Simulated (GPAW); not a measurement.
**Molecular dynamics, with input and output: BH$_{2}$O (part 2 of 2)**

The same run, continued: BH$_{2}$O, multiplicity 2, SMILES B[O]; HCTH407/dzp, UKS, scalar-relativistic datasets (GPAW 26.7.0). The geometry comes from this level: PBE0-D4/def2-TZVP.

Geometry of the input (Å):
```
B  -0.0011  -0.0103  -0.0151
O  1.0253  -0.3408  0.6769
H  -1.0526  -0.5877  0.1516
H  0.0839  0.8785  -0.8336
```

**Trajectory as extended XYZ, continued**
```
4
Properties=species:S:1:pos:R:3:forces:R:3 step=25 time_fs=12.5 energy=-17.71547 temperature=214.2
B     8.0237    7.6069    7.8729    1.3772  -0.7613  -0.9660
O     9.0908    7.2413    8.4974   -0.3048   0.3453   0.2980
H     7.0255    6.9348    7.7621   -0.9390  -0.1404   0.4058
H     8.2047    8.3046    6.8466   -0.1398   0.5243   0.1768
4
Properties=species:S:1:pos:R:3:forces:R:3 step=26 time_fs=13.0 energy=-17.71835 temperature=223.5
B     8.0251    7.6049    7.8719    1.3622  -0.7432  -0.7869
O     9.0904    7.2419    8.4972   -0.2132   0.2887   0.3504
H     7.0245    6.9489    7.7631   -1.0731  -0.2676   0.4015
H     8.1969    8.3016    6.8607   -0.0775   0.6745  -0.0493
4
Properties=species:S:1:pos:R:3:forces:R:3 step=27 time_fs=13.5 energy=-17.72088 temperature=232.3
B     8.0268    7.6028    7.8708    1.2935  -0.7534  -0.6107
O     9.0900    7.2425    8.4969   -0.1161   0.2270   0.4038
H     7.0210    6.9625    7.7651   -1.1626  -0.3568   0.4048
H     8.1888    8.3003    6.8748   -0.0151   0.8221  -0.2622
4
Properties=species:S:1:pos:R:3:forces:R:3 step=28 time_fs=14.0 energy=-17.72519 temperature=244.3
B     8.0287    7.6005    7.8695    1.1640  -0.7880  -0.4524
O     9.0896    7.2433    8.4968   -0.0151   0.1615   0.4569
H     7.0146    6.9754    7.7681   -1.1817  -0.3968   0.4094
H     8.1807    8.3010    6.8884    0.0402   0.9593  -0.4890
4
Properties=species:S:1:pos:R:3:forces:R:3 step=29 time_fs=14.5 energy=-17.73310 temperature=263.4
B     8.0310    7.5980    7.8681    0.9731  -0.8357  -0.3288
O     9.0891    7.2440    8.4967    0.0887   0.0938   0.5087
H     7.0054    6.9874    7.7722   -1.1310  -0.4025   0.4101
H     8.1726    8.3041    6.9009    0.0729   1.0826  -0.6716
4
Properties=species:S:1:pos:R:3:forces:R:3 step=30 time_fs=15.0 energy=-17.74623 temperature=292.3
B     8.0335    7.5953    7.8666    0.7270  -0.8784  -0.2531
O     9.0887    7.2448    8.4966    0.1914   0.0250   0.5565
H     6.9934    6.9985    7.7773   -1.0138  -0.3642   0.4189
H     8.1647    8.3098    6.9119    0.0944   1.1574  -0.7916
4
Properties=species:S:1:pos:R:3:forces:R:3 step=31 time_fs=15.5 energy=-17.76489 temperature=331.3
B     8.0361    7.5924    7.8651    0.4374  -0.8974  -0.2337
O     9.0883    7.2455    8.4967    0.2918  -0.0433   0.5990
H     6.9790    7.0089    7.7835   -0.8425  -0.2958   0.4251
H     8.1570    8.3183    6.9211    0.1060   1.1806  -0.8532
4
Properties=species:S:1:pos:R:3:forces:R:3 step=32 time_fs=16.0 energy=-17.78761 temperature=377.4
B     8.0389    7.5893    7.8635    0.1194  -0.8788  -0.2731
O     9.0880    7.2463    8.4969    0.3883  -0.1094   0.6345
H     6.9625    7.0186    7.7908   -0.6060  -0.2148   0.4178
H     8.1494    8.3297    6.9283    0.1071   1.1403  -0.8444
4
Properties=species:S:1:pos:R:3:forces:R:3 step=33 time_fs=16.5 energy=-17.81184 temperature=426.2
B     8.0417    7.5860    7.8618   -0.2099  -0.8130  -0.3644
O     9.0877    7.2470    8.4971    0.4775  -0.1714   0.6613
H     6.9445    7.0278    7.7991   -0.3547  -0.1186   0.3999
H     8.1422    8.3439    6.9335    0.0988   1.0514  -0.7625
4
Properties=species:S:1:pos:R:3:forces:R:3 step=34 time_fs=17.0 energy=-17.83477 temperature=471.9
B     8.0445    7.5825    7.8601   -0.5357  -0.6958  -0.4902
O     9.0874    7.2478    8.4975    0.5552  -0.2278   0.6774
H     6.9256    7.0368    7.8084   -0.0894  -0.0204   0.3829
H     8.1351    8.3606    6.9370    0.0835   0.9098  -0.6236
4
Properties=species:S:1:pos:R:3:forces:R:3 step=35 time_fs=17.5 energy=-17.85328 temperature=508.5
B     8.0471    7.5789    7.8583   -0.8367  -0.5389  -0.6377
O     9.0873    7.2485    8.4980    0.6185  -0.2768   0.6818
H     6.9066    7.0457    7.8187    0.1627   0.0564   0.3490
H     8.1283    8.3796    6.9390    0.0675   0.7078  -0.4478
4
Properties=species:S:1:pos:R:3:forces:R:3 step=36 time_fs=18.0 energy=-17.86519 temperature=532.3
B     8.0495    7.5751    7.8563   -1.1003  -0.3506  -0.7878
O     9.0872    7.2491    8.4985    0.6638  -0.3178   0.6724
H     6.8879    7.0549    7.8298    0.3944   0.1265   0.3205
H     8.1216    8.4003    6.9400    0.0459   0.4885  -0.2622
4
Properties=species:S:1:pos:R:3:forces:R:3 step=37 time_fs=18.5 energy=-17.86923 temperature=541.0
B     8.0517    7.5713    7.8542   -1.3239  -0.1389  -0.9177
O     9.0873    7.2497    8.4992    0.6885  -0.3496   0.6474
H     6.8701    7.0643    7.8417    0.6206   0.1838   0.2849
H     8.1150    8.4221    6.9403    0.0427   0.2403  -0.0603
4
Properties=species:S:1:pos:R:3:forces:R:3 step=38 time_fs=19.0 energy=-17.86554 temperature=535.1
B     8.0536    7.5675    7.8518   -1.4991   0.0791  -1.0137
O     9.0874    7.2503    8.5000    0.6916  -0.3717   0.6053
H     6.8538    7.0742    7.8544    0.8078   0.2164   0.2307
H     8.1085    8.4446    6.9406    0.0304   0.0189   0.1184
4
Properties=species:S:1:pos:R:3:forces:R:3 step=39 time_fs=19.5 energy=-17.85595 temperature=518.0
B     8.0552    7.5636    7.8493   -1.6226   0.2908  -1.0676
O     9.0877    7.2508    8.5008    0.6715  -0.3848   0.5457
H     6.8395    7.0847    7.8676    0.9539   0.2377   0.1822
H     8.1021    8.4671    6.9411    0.0187  -0.1911   0.2753
4
Properties=species:S:1:pos:R:3:forces:R:3 step=40 time_fs=20.0 energy=-17.84249 temperature=493.1
B     8.0564    7.5599    7.8465   -1.6967   0.4887  -1.0759
O     9.0881    7.2513    8.5018    0.6280  -0.3894   0.4690
H     6.8274    7.0958    7.8813    1.0778   0.2419   0.1338
H     8.0957    8.4893    6.9424    0.0282  -0.3971   0.4087
4
Properties=species:S:1:pos:R:3:forces:R:3 step=41 time_fs=20.5 energy=-17.82666 temperature=464.4
B     8.0572    7.5562    7.8434   -1.7203   0.6666  -1.0404
O     9.0885    7.2517    8.5028    0.5624  -0.3859   0.3762
H     6.8178    7.1075    7.8953    1.1637   0.2371   0.0779
H     8.0893    8.5105    6.9447    0.0420  -0.5958   0.5193
4
Properties=species:S:1:pos:R:3:forces:R:3 step=42 time_fs=21.0 energy=-17.81089 temperature=436.4
B     8.0576    7.5527    7.8402   -1.6937   0.8265  -0.9622
O     9.0890    7.2520    8.5039    0.4768  -0.3760   0.2688
H     6.8111    7.1198    7.9096    1.2079   0.2176   0.0214
H     8.0830    8.5303    6.9483    0.0563  -0.7484   0.6041
4
Properties=species:S:1:pos:R:3:forces:R:3 step=43 time_fs=21.5 energy=-17.79727 temperature=412.7
B     8.0577    7.5494    7.8367   -1.6193   0.9704  -0.8462
O     9.0896    7.2523    8.5050    0.3737  -0.3610   0.1500
H     6.8071    7.1327    7.9240    1.2212   0.1825  -0.0333
H     8.0768    8.5484    6.9533    0.0754  -0.8682   0.6566
4
Properties=species:S:1:pos:R:3:forces:R:3 step=44 time_fs=22.0 energy=-17.78685 temperature=395.5
B     8.0574    7.5463    7.8330   -1.4967   1.0963  -0.6994
O     9.0903    7.2525    8.5062    0.2579  -0.3423   0.0231
H     6.8061    7.1461    7.9383    1.2025   0.1406  -0.0756
H     8.0708    8.5645    6.9600    0.0971  -0.9636   0.6776
4
Properties=species:S:1:pos:R:3:forces:R:3 step=45 time_fs=22.5 energy=-17.78043 temperature=385.8
B     8.0567    7.5435    7.8292   -1.3311   1.2038  -0.5318
O     9.0910    7.2527    8.5073    0.1341  -0.3216  -0.1085
H     6.8079    7.1598    7.9526    1.1382   0.0794  -0.1129
H     8.0649    8.5783    6.9683    0.1090  -1.0279   0.6677
4
Properties=species:S:1:pos:R:3:forces:R:3 step=46 time_fs=23.0 energy=-17.77752 temperature=382.8
B     8.0557    7.5409    7.8252   -1.1249   1.2959  -0.3488
O     9.0917    7.2528    8.5085    0.0057  -0.3003  -0.2418
H     6.8124    7.1739    7.9666    1.0340   0.0011  -0.1432
H     8.0593    8.5898    6.9784    0.1243  -1.0669   0.6454
4
Properties=species:S:1:pos:R:3:forces:R:3 step=47 time_fs=23.5 energy=-17.77716 temperature=384.8
B     8.0545    7.5386    7.8212   -0.8811   1.3755  -0.1516
O     9.0924    7.2529    8.5096   -0.1229  -0.2799  -0.3737
H     6.8194    7.1880    7.9804    0.8992  -0.0862  -0.1592
H     8.0539    8.5987    6.9900    0.1466  -1.0927   0.5917
4
Properties=species:S:1:pos:R:3:forces:R:3 step=48 time_fs=24.0 energy=-17.77771 temperature=388.6
B     8.0531    7.5366    7.8171   -0.6039   1.4397   0.0522
O     9.0931    7.2530    8.5107   -0.2483  -0.2615  -0.5015
H     6.8285    7.2019    7.9939    0.7082  -0.1793  -0.1756
H     8.0488    8.6051    7.0031    0.1711  -1.0904   0.5176
4
Properties=species:S:1:pos:R:3:forces:R:3 step=49 time_fs=24.5 energy=-17.77761 temperature=391.3
B     8.0516    7.5349    7.8131   -0.2963   1.4878   0.2567
O     9.0938    7.2530    8.5117   -0.3673  -0.2458  -0.6219
H     6.8393    7.2155    8.0070    0.5027  -0.2729  -0.1752
H     8.0442    8.6089    7.0176    0.2019  -1.0575   0.4366
4
Properties=species:S:1:pos:R:3:forces:R:3 step=50 time_fs=25.0 energy=-17.77555 temperature=389.9
B     8.0500    7.5336    7.8091    0.0358   1.5154   0.4590
O     9.0944    7.2530    8.5126   -0.4771  -0.2340  -0.7323
H     6.8513    7.2285    8.0198    0.2643  -0.3774  -0.1584
H     8.0400    8.6103    7.0331    0.2264  -0.9930   0.3393
```

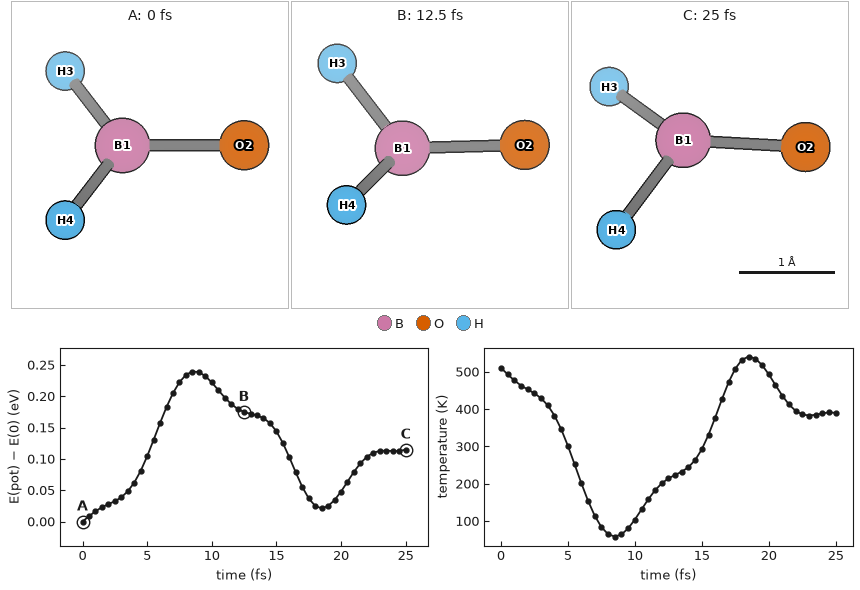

**Figure 1.** Frames of the molecular dynamics (ball-and-stick, seen at an oblique angle) above the curves, on which the letters mark them. The trajectory kept here has 51 frames over 25 fs. The temperature starts at 511 K, ranges from 58 to 541 K and averages 394 K over the second half. The potential energy ends 0.115 eV above its first value. After an unweighted best fit of the last frame on the first, the root-mean-square displacement is 0.10 Å.

**Summary**

| quantity | value |
| --- | --- |
| outcome | finished |
| mean temperature over the second half | 394 K |
| trajectory | 51 frames kept, 25 fs |
| basis functions (step not recorded) | 36 |
| wall time | 20 min |
| peak memory | 1.5 GiB |

**Notes**

Settings noted for this run: vacuum set to 7.0 (from 4.5). Further notes kept with the run: datasets made with stock radii, not tested. So short a trajectory is not equilibrated.

Hardware used: one thread of Arm Neoverse V1. The host was shared with other jobs.
